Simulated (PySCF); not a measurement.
# C6H4, triplet, SMILES `[c]1c[c]ccc1`: electronic structure

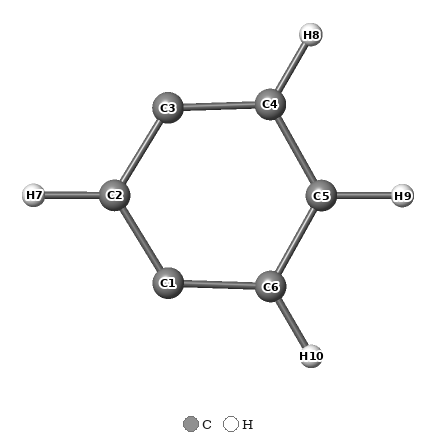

The molecule, with its atoms numbered as below. No frequency check shows the geometry to be a minimum.

Coordinates in Å:

```
C1       0.7347    1.1723    0.0000
C2       1.4527    0.0032    0.0000
C3       0.7408   -1.1684    0.0000
C4      -0.6246   -1.2169    0.0000
C5      -1.3073   -0.0029    0.0000
C6      -0.6309    1.2137    0.0000
H7       2.5341    0.0054    0.0000
H8      -1.1638   -2.1519    0.0000
H9      -2.3882   -0.0050    0.0000
H10     -1.1748    2.1459    0.0000
```

Part 1: Bonding charge

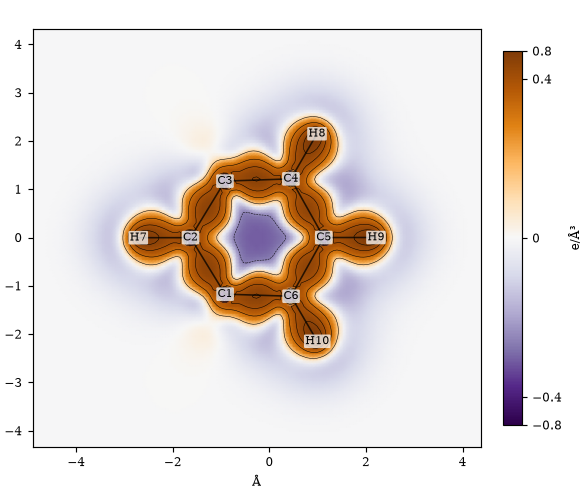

Deformation density (molecule less spherical, spin-averaged free atoms) in the molecular plane; colour scale in e/Å³, logarithmic beyond ±0.1; orange: gain, purple: loss.

PySCF calculation, PBE/6-31+G*, gas phase; geometry: GFN2-xTB. The stability of the open-shell solution wasn't checked. GFN2-xTB doesn't know the spin state, so this open-shell geometry is rough.

Q: How much density has each bond in this plane gained at its critical point, relative to the free atoms?

A: C4–H8 and C6–H10: +0.65 e/Å³ at the bond critical point (bond length 1.08 Å). C5–H9: +0.65 e/Å³ at the bond critical point (bond length 1.08 Å). C2–H7: +0.63 e/Å³ at the bond critical point (bond length 1.08 Å). C3–C4 and C1–C6: +0.61 e/Å³ at the bond critical point (bond length 1.37 Å). C2–C3 and C1–C2: +0.60 e/Å³ at the bond critical point (bond length 1.37 Å). C5–C6 and C4–C5: +0.56 e/Å³ at the bond critical point (bond length 1.39 Å). In all, 2.1 electrons gather in the regions of gain relative to the promolecule.

Q: Where do the Hirshfeld charges lie?

A: The highest Hirshfeld charge is on H7 (+0.07 e), the lowest on C2 (−0.06 e).

```json
{"atom": "C1", "charge (e)": "−0.02"}
{"atom": "C2", "charge (e)": "−0.06"}
{"atom": "C3", "charge (e)": "−0.02"}
{"atom": "C4", "charge (e)": "−0.06"}
{"atom": "C5", "charge (e)": "−0.03"}
{"atom": "C6", "charge (e)": "−0.06"}
{"atom": "H7", "charge (e)": "+0.07"}
{"atom": "H8", "charge (e)": "+0.06"}
{"atom": "H9", "charge (e)": "+0.06"}
{"atom": "H10", "charge (e)": "+0.06"}
```

Part 2: Local ionisation energy

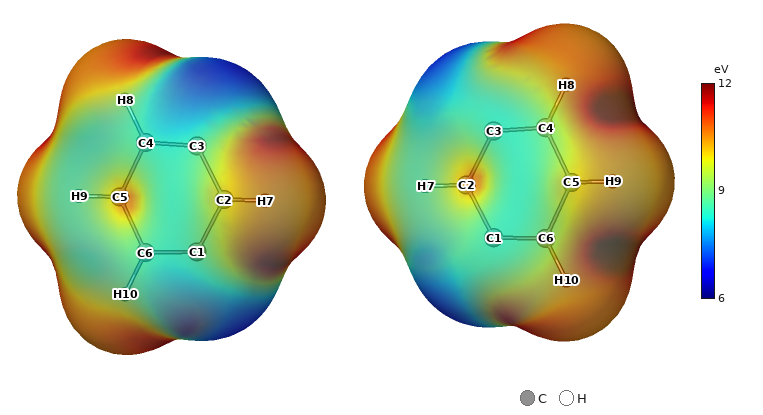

Average local ionisation energy on the surface of electron density 0.001 a.u. (back view left, front view right).

Q: Where are the most loosely bound electrons on this surface?

A: The lowest value is 6.9 eV, 2.0 Å from C3, and at like points elsewhere. Further minima include 10.5 eV, 1.3 Å from H9; 10.6 eV, 1.3 Å from H7. For comparison, the highest occupied orbital lies at −5.3 eV.

Q: What volume does the surface enclose, and what is the dipole moment?

A: About 110 Å³; the dipole moment is 1.0 D.

Part 3: Spin density

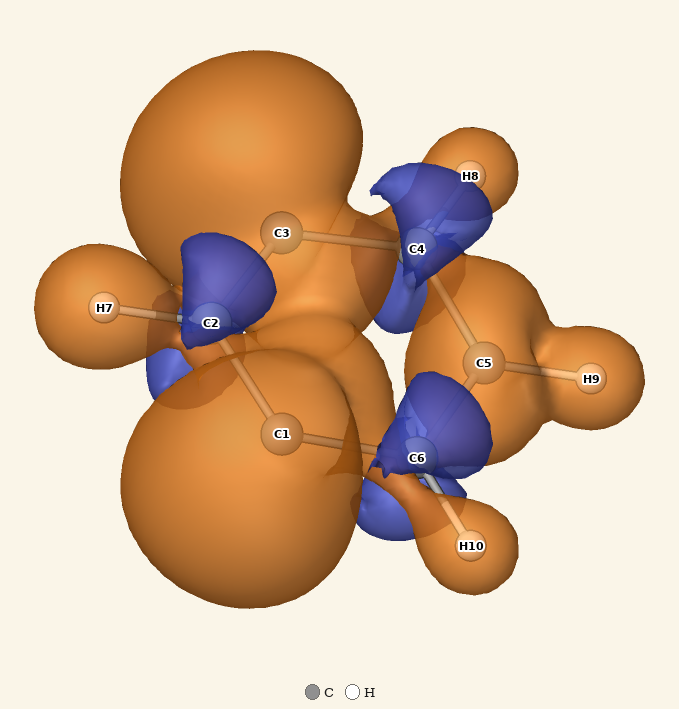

Spin density ρα − ρβ at ±0.01 e/Å³ (orange: excess α, blue: excess β).

Q: Where is the unpaired spin?

A: Hirshfeld spin populations: C1 and C3 +0.82, C2 +0.11, C5 +0.08 and C4 and C6 +0.04. ⟨S²⟩ = 2.02, against 2.00 for a pure state. The picture also shows regions of β spin from spin polarisation; the Hirshfeld sums, whose atoms overlap, net them against the α spin of neighbours.

Part 4: In an electric field

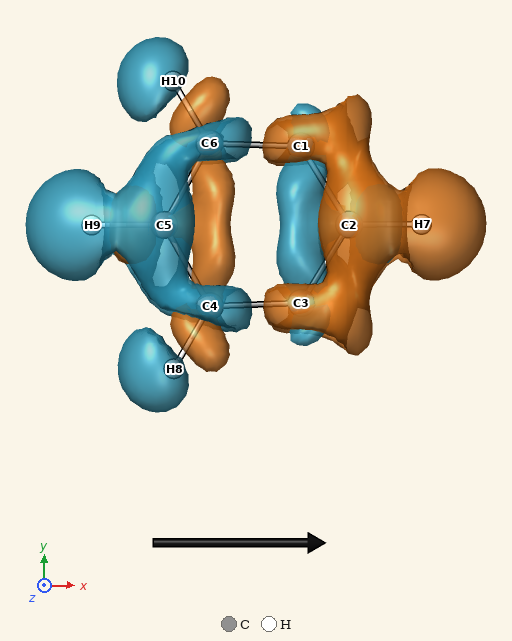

Change of the electron density in a uniform field of 0.21 V/Å along +x (arrow), surfaces at ±0.0015 e/Å³ (light blue: gain, orange: loss).

Level of theory: B3LYP/def2-SVPD (PySCF), at a geometry from GFN2-xTB. The stability of the open-shell solution wasn't checked. GFN2-xTB doesn't know the spin state, so this open-shell geometry is rough.

The field was applied in both directions; the picture shows the one opposite to the script's first.

Q: How large is the response?

A: The induced dipole is 0.78 D (along the field); α along this axis, from the fields in both directions, is 76 bohr³ (11.3 Å³).

The PySCF runs shown took 25 s and 81 s on 1 thread of Arm Neoverse V2, with other jobs on the host.
